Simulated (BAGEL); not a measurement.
# One shape, several levels: BNH6 (SMILES [BH3-][NH3+])

We compute a comparison of 6 runs (HF/STO-3G, HF/3-21G, HF/pcseg-1, B3LYP/6-31G*, B3LYP/cc-pVDZ) of BNH6. 

The results are computed with BAGEL 1.2.2.

7 further runs of the same task are left out: 3 that didn't finish, 4 set aside as unsound or not needed.

### 1 Starting point

The species is BNH6 (8 atoms), meant as a singlet with charge 0. SMILES: `[BH3-][NH3+]`. The coordinates come from a PBE0-D4/def2-TZVP relaxation.

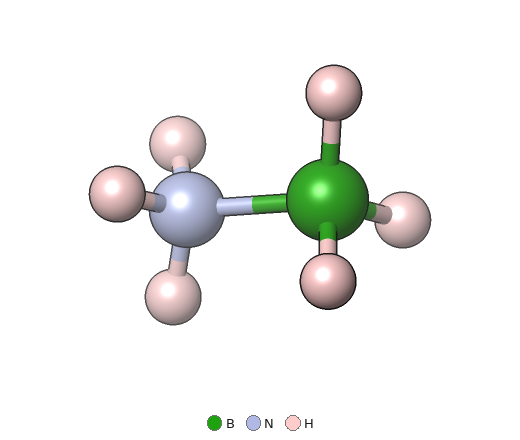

The structure, seen from a chosen angle (boron green, nitrogen light blue, hydrogen pink).

### 2 The energy at HF/STO-3G (run 1)

Contents of input.json:

```json
{ "bagel": [

{
  "title": "molecule",
  "basis": "sto-3g",
  "df_basis": "qzvpp-jkfit",
  "angstrom": true,
  "geometry": [
    { "atom": "B", "xyz": [      -0.191300,       0.250800,      -0.775400 ] },
    { "atom": "N", "xyz": [       0.206500,      -0.255100,       0.731700 ] },
    { "atom": "H", "xyz": [      -0.078200,      -0.728400,      -1.481000 ] },
    { "atom": "H", "xyz": [      -1.332600,       0.649700,      -0.687200 ] },
    { "atom": "H", "xyz": [       0.604400,       1.126600,      -1.038400 ] },
    { "atom": "H", "xyz": [       0.140800,       0.507000,       1.398700 ] },
    { "atom": "H", "xyz": [       1.156600,      -0.611300,       0.755300 ] },
    { "atom": "H", "xyz": [      -0.414000,      -0.996500,       1.040500 ] }
  ]
},

{
  "title": "hf",
  "df": false
},

{
  "title": "print",
  "file": "orbitals.molden",
  "orbitals": true
}

]}
```

The run is started by

```sh
BAGEL_NUM_THREADS=1 BAGEL input.json > input.out
```

The log of the run:

```text
* using 1 threads per process

  ===============================================================
  ===============================================================

  *** Geometry ***

  { "atom" : "B", "xyz" : [     -0.361505,      0.473943,     -1.465294 ] },
  { "atom" : "N", "xyz" : [      0.390228,     -0.482069,      1.382713 ] },
  { "atom" : "H", "xyz" : [     -0.147777,     -1.376477,     -2.798684 ] },
  { "atom" : "H", "xyz" : [     -2.518249,      1.227755,     -1.298620 ] },
  { "atom" : "H", "xyz" : [      1.142150,      2.128965,     -1.962292 ] },
  { "atom" : "H", "xyz" : [      0.266073,      0.958091,      2.643160 ] },
  { "atom" : "H", "xyz" : [      2.185657,     -1.155190,      1.427310 ] },
  { "atom" : "H", "xyz" : [     -0.782347,     -1.883112,      1.966260 ] },

  Number of auxiliary basis functions:      260

  Since a DF basis is specified, we compute 2- and 3-index integrals:
    o Being stored without compression. Storage requirement is 0.001 GB

  Number of basis functions:       16
  Number of electrons      :       18

    * METHOD: MOLECULE                             0.05

  *** RHF ***

  === Nuclear Repulsion ===
    40.7545627830

      * DIIS with orbital gradients will be used.

  === RHF iteration (sto-3g) ===
      0        -81.48747673          0.03390159           0.01
      1        -81.58652368          0.00776167           0.01
      2        -81.59371783          0.00139047           0.01
      3        -81.59393908          0.00032794           0.01
      4        -81.59395309          0.00003770           0.01
      5        -81.59395329          0.00000496           0.01
      6        -81.59395330          0.00000065           0.01
      7        -81.59395330          0.00000010           0.01
      8        -81.59395330          0.00000002           0.01
      9        -81.59395330          0.00000000           0.01
    * SCF iteration converged.

    * Permanent dipole moment:
           (   -0.561797,     0.714354,    -2.128128) a.u.

    * METHOD: HF                                   0.16

    * METHOD: PRINT                                0.00

  ===============================================================
```

Wall time 0.38 s (1 thread of Arm Neoverse V1, shared host).

### 3 A single-point energy at HF/3-21G (run 2)

Contents of calc.json:

```json
{ "bagel": [

{
  "title": "molecule",
  "basis": "3-21g",
  "df_basis": "qzvpp-jkfit",
  "angstrom": true,
  "geometry": [
    { "atom": "B", "xyz": [   -0.191300,    0.250800,   -0.775400 ] },
    { "atom": "N", "xyz": [    0.206500,   -0.255100,    0.731700 ] },
    { "atom": "H", "xyz": [   -0.078200,   -0.728400,   -1.481000 ] },
    { "atom": "H", "xyz": [   -1.332600,    0.649700,   -0.687200 ] },
    { "atom": "H", "xyz": [    0.604400,    1.126600,   -1.038400 ] },
    { "atom": "H", "xyz": [    0.140800,    0.507000,    1.398700 ] },
    { "atom": "H", "xyz": [    1.156600,   -0.611300,    0.755300 ] },
    { "atom": "H", "xyz": [   -0.414000,   -0.996500,    1.040500 ] }
  ]
},
{ "title": "hf", "df": false },
{ "title": "print", "file": "orbitals.molden", "orbitals": true }

]}
```

The run is started by

```sh
BAGEL_NUM_THREADS=1 BAGEL calc.json > calc.out
```

The log of the run:

```text
* using 1 threads per process

  ===============================================================
  ===============================================================

  *** Geometry ***

  { "atom" : "B", "xyz" : [     -0.361505,      0.473943,     -1.465294 ] },
  { "atom" : "N", "xyz" : [      0.390228,     -0.482069,      1.382713 ] },
  { "atom" : "H", "xyz" : [     -0.147777,     -1.376477,     -2.798684 ] },
  { "atom" : "H", "xyz" : [     -2.518249,      1.227755,     -1.298620 ] },
  { "atom" : "H", "xyz" : [      1.142150,      2.128965,     -1.962292 ] },
  { "atom" : "H", "xyz" : [      0.266073,      0.958091,      2.643160 ] },
  { "atom" : "H", "xyz" : [      2.185657,     -1.155190,      1.427310 ] },
  { "atom" : "H", "xyz" : [     -0.782347,     -1.883112,      1.966260 ] },

  Number of auxiliary basis functions:      260

  Since a DF basis is specified, we compute 2- and 3-index integrals:
    o Being stored without compression. Storage requirement is 0.002 GB

  Number of basis functions:       30
  Number of electrons      :       18

    * METHOD: MOLECULE                             0.05

  *** RHF ***

  === Nuclear Repulsion ===
    40.7545627830

      * DIIS with orbital gradients will be used.

  === RHF iteration (3-21g) ===
      0        -78.30368283          0.03702758           0.01
      1        -81.92107974          0.04795526           0.01
      2        -82.11552620          0.02061122           0.01
      3        -82.16383731          0.00291330           0.01
      4        -82.16469982          0.00111947           0.01
      5        -82.16482992          0.00014339           0.01
      6        -82.16483295          0.00001559           0.01
      7        -82.16483300          0.00000296           0.01
      8        -82.16483300          0.00000042           0.01
      9        -82.16483300          0.00000010           0.01
     10        -82.16483300          0.00000003           0.01
     11        -82.16483300          0.00000001           0.01
    * SCF iteration converged.

    * Permanent dipole moment:
           (   -0.572412,     0.727818,    -2.168254) a.u.

    * METHOD: HF                                   0.20

    * METHOD: PRINT                                0.00

  ===============================================================
```

Wall time 0.42 s (1 thread of Arm Neoverse V1, shared host).

Run 3 isn't shown in full; the table further down has it.

### 4 Energy and forces at B3LYP/6-31G(d) (density fitting with qzvpp-jkfit, spherical functions) (run 4)

Contents of input.json:

```json
{ "bagel": [

{
  "title": "molecule",
  "basis": "6-31gs.json",
  "df_basis": "qzvpp-jkfit",
  "geometry": [
    { "atom": "B", "xyz": [    -0.36150461,     0.47394331,    -1.46529364 ] },
    { "atom": "N", "xyz": [     0.39022844,    -0.48206913,     1.38271261 ] },
    { "atom": "H", "xyz": [    -0.14777658,    -1.37647651,    -2.79868439 ] },
    { "atom": "H", "xyz": [    -2.51824903,     1.22775506,    -1.29861979 ] },
    { "atom": "H", "xyz": [     1.14215047,     2.12896545,    -1.96229161 ] },
    { "atom": "H", "xyz": [     0.26607344,     0.95809115,     2.64315993 ] },
    { "atom": "H", "xyz": [     2.18565724,    -1.15518958,     1.42731014 ] },
    { "atom": "H", "xyz": [    -0.78234662,    -1.88311208,     1.96626003 ] }
  ]
},

{
  "title": "force",
  "method": [
    { "title": "ks", "xc_func": "b3lyp" }
  ]
}

]}
```

The basis set 6-31G* is read from a file made from the Basis Set Exchange's data (not shown).

The run is started by

```sh
BAGEL_NUM_THREADS=1 BAGEL input.json > input.out
```

The log of the run:

```text
* using 1 threads per process

  ===============================================================
  ===============================================================

  *** Geometry ***

  { "atom" : "B", "xyz" : [     -0.361505,      0.473943,     -1.465294 ] },
  { "atom" : "N", "xyz" : [      0.390228,     -0.482069,      1.382713 ] },
  { "atom" : "H", "xyz" : [     -0.147777,     -1.376477,     -2.798684 ] },
  { "atom" : "H", "xyz" : [     -2.518249,      1.227755,     -1.298620 ] },
  { "atom" : "H", "xyz" : [      1.142150,      2.128965,     -1.962292 ] },
  { "atom" : "H", "xyz" : [      0.266073,      0.958091,      2.643160 ] },
  { "atom" : "H", "xyz" : [      2.185657,     -1.155190,      1.427310 ] },
  { "atom" : "H", "xyz" : [     -0.782347,     -1.883112,      1.966260 ] },

  Number of auxiliary basis functions:      260

  Since a DF basis is specified, we compute 2- and 3-index integrals:
    o Being stored without compression. Storage requirement is 0.003 GB

  Number of basis functions:       40
  Number of electrons      :       18

    * METHOD: MOLECULE                             0.05

  The gradients will be computed analytically.

  *** Kohn-Sham DFT ***

    * Removing 13423 points whose weight is below 1.00e-10
    * Grid points: 105825

  === Nuclear Repulsion ===
    40.7545627806

       - DIIS with orbital gradients will be used.

  === KS iteration (b3lyp / 6-31gs.json) ===
      0        -69.43027102          0.21067055           0.13
      1        -72.62660810          0.15172142           0.13
      2        -68.79127325          0.23008357           0.13
      3        -81.85907985          0.09801615           0.13
      4        -82.90893320          0.05356662           0.13
      5        -83.06488580          0.03603102           0.13
      6        -83.20004219          0.01043246           0.13
      7        -83.21131741          0.00044830           0.13
      8        -83.21134164          0.00006715           0.13
      9        -83.21134251          0.00001175           0.13
     10        -83.21134253          0.00000179           0.13
     11        -83.21134253          0.00000068           0.13
     12        -83.21134253          0.00000002           0.13
     13        -83.21134253          0.00000001           0.13
     14        -83.21134253          0.00000000           0.13
    * SCF iteration converged.

    * Permanent dipole moment:
           (   -0.540349,     0.687044,    -2.046799) a.u.

  * Nuclear energy gradient

    o Atom   0
        x          0.0019439444
        y         -0.0024306316
        z          0.0072959761
    o Atom   1
        x          0.0000092243
        y         -0.0000314249
        z          0.0002051445
    o Atom   2
        x         -0.0001302728
        y          0.0002424387
        z         -0.0003844853
    o Atom   3
        x         -0.0000075114
        y          0.0001076603
        z         -0.0004567003
    o Atom   4
        x         -0.0002120639
        y          0.0000516051
        z         -0.0004157913
    o Atom   5
        x          0.0001583527
        y         -0.0032550838
        z         -0.0036009378
    o Atom   6
        x         -0.0044102815
        y          0.0017864732
        z         -0.0006760046
    o Atom   7
        x          0.0026487167
        y          0.0035321645
        z         -0.0019722233
  * Gradient computed with                              1.66

    * METHOD: FORCE                                3.95

  ===============================================================
```

It took 4.2 s on 1 thread of Arm Neoverse V1, shared host; peak memory 0.48 GiB.

Run 5 isn't shown in full; the table further down has it.

### 5 Energy and forces at B3LYP/cc-pVDZ (density fitting with qzvpp-jkfit) (run 6)

Contents of calc.json:

```json
{ "bagel" : [

{
  "title" : "molecule",
  "basis" : "cc-pvdz.json",
  "df_basis" : "qzvpp-jkfit",
  "geometry" : [
    { "atom" : "B", "xyz" : [    -0.36150461,     0.47394331,    -1.46529364 ] },
    { "atom" : "N", "xyz" : [     0.39022844,    -0.48206913,     1.38271261 ] },
    { "atom" : "H", "xyz" : [    -0.14777658,    -1.37647651,    -2.79868439 ] },
    { "atom" : "H", "xyz" : [    -2.51824903,     1.22775506,    -1.29861979 ] },
    { "atom" : "H", "xyz" : [     1.14215047,     2.12896545,    -1.96229161 ] },
    { "atom" : "H", "xyz" : [     0.26607344,     0.95809115,     2.64315993 ] },
    { "atom" : "H", "xyz" : [     2.18565724,    -1.15518958,     1.42731014 ] },
    { "atom" : "H", "xyz" : [    -0.78234662,    -1.88311208,     1.96626003 ] }
  ]
},

{
  "title" : "force",
  "method" : [
    {
      "title" : "ks",
      "xc_func" : "b3lyp",
      "charge" : 0
    }
  ]
}

]}
```

The basis set cc-pVDZ is read from a file made from the Basis Set Exchange's data (not shown).

The run is started by

```sh
BAGEL_NUM_THREADS=1 BAGEL calc.json > calc.out
```

The log of the run:

```text
* using 1 threads per process

  ===============================================================
  ===============================================================

  *** Geometry ***

  { "atom" : "B", "xyz" : [     -0.361505,      0.473943,     -1.465294 ] },
  { "atom" : "N", "xyz" : [      0.390228,     -0.482069,      1.382713 ] },
  { "atom" : "H", "xyz" : [     -0.147777,     -1.376477,     -2.798684 ] },
  { "atom" : "H", "xyz" : [     -2.518249,      1.227755,     -1.298620 ] },
  { "atom" : "H", "xyz" : [      1.142150,      2.128965,     -1.962292 ] },
  { "atom" : "H", "xyz" : [      0.266073,      0.958091,      2.643160 ] },
  { "atom" : "H", "xyz" : [      2.185657,     -1.155190,      1.427310 ] },
  { "atom" : "H", "xyz" : [     -0.782347,     -1.883112,      1.966260 ] },

  Number of auxiliary basis functions:      260

  Since a DF basis is specified, we compute 2- and 3-index integrals:
    o Being stored without compression. Storage requirement is 0.007 GB

  Number of basis functions:       58
  Number of electrons      :       18

    * METHOD: MOLECULE                             0.06

  The gradients will be computed analytically.

  *** Kohn-Sham DFT ***

    * Removing 13423 points whose weight is below 1.00e-10
    * Grid points: 105825

  === Nuclear Repulsion ===
    40.7545627806

       - DIIS with orbital gradients will be used.

  === KS iteration (b3lyp / cc-pvdz.json) ===
      0        -68.26017166          0.12333512           0.17
      1        -71.44435737          0.16235247           0.17
      2        -67.80651780          0.16635982           0.17
      3        -81.48115823          0.07627960           0.17
      4        -83.18260919          0.01188830           0.17
      5        -83.21808977          0.00145694           0.17
      6        -83.21848887          0.00053115           0.17
      7        -83.21852529          0.00026871           0.17
      8        -83.21854453          0.00002490           0.17
      9        -83.21854469          0.00001103           0.17
     10        -83.21854472          0.00000027           0.17
     11        -83.21854472          0.00000003           0.17
     12        -83.21854472          0.00000001           0.17
    * SCF iteration converged.

    * Permanent dipole moment:
           (   -0.532236,     0.676734,    -2.016084) a.u.

  * Nuclear energy gradient

    o Atom   0
        x          0.0002908213
        y         -0.0003290145
        z          0.0010363605
    o Atom   1
        x          0.0014758062
        y         -0.0018946793
        z          0.0057582178
    o Atom   2
        x         -0.0004636589
        y          0.0037157613
        z          0.0024936418
    o Atom   3
        x          0.0042393324
        y         -0.0014501883
        z         -0.0004762053
    o Atom   4
        x         -0.0030381747
        y         -0.0032472310
        z          0.0008467320
    o Atom   5
        x          0.0000744864
        y         -0.0041086861
        z         -0.0052109074
    o Atom   6
        x         -0.0059288977
        y          0.0025134686
        z         -0.0013768363
    o Atom   7
        x          0.0033492153
        y          0.0048046128
        z         -0.0030753743
  * Gradient computed with                              2.09

    * METHOD: FORCE                                4.72

  ===============================================================
```

It took 5.1 s on 1 thread of Arm Neoverse V1, shared host; peak memory 0.63 GiB.

### 6 All runs side by side

| run | level | integral approximation | task | energy (Eh) | dipole moment (D) | wall time |
| --- | --- | --- | --- | --- | --- | --- |
| 1 | HF/STO-3G | none | energy | -81.593953 | 5.88 | 0.38 s |
| 2 | HF/3-21G | none | energy | -82.164833 | 5.99 | 0.42 s |
| 3 | HF/pcseg-1 | none | energy | -82.596445 | 5.74 | 1.7 s |
| 4 | B3LYP/6-31G* (density fitting with qzvpp-jkfit, spherical functions) | qzvpp-jkfit | gradient | -83.211343 | 5.66 | 4.2 s |
| 5 | B3LYP/6-31G* (density fitting with qzvpp-jkfit, Cartesian functions) | qzvpp-jkfit | gradient | -83.212950 | 5.65 | 4.2 s |
| 6 | B3LYP/cc-pVDZ (density fitting with qzvpp-jkfit) | qzvpp-jkfit | gradient | -83.218545 | 5.57 | 5.1 s |

### 7 Results

| quantity | value |
| --- | --- |
| run 6: total energy | -83.21854 Eh |
| run 6: dipole moment | 5.57 D |
| run 6: largest force on an atom | 0.341 eV/Å |

**Reading.** The dipole moment (its size) runs from 5.57 D (B3LYP/cc-pVDZ) to 5.99 D (HF/3-21G). The two ends differ in method and basis. Over runs 1, 2, 3 the HOMO–LUMO gap runs from 14.35 eV (HF/pcseg-1) to 23.71 eV (HF/STO-3G). In run 1 the basis is minimal, so the values are rough. All runs together took 16 s, the longest 5.1 s.
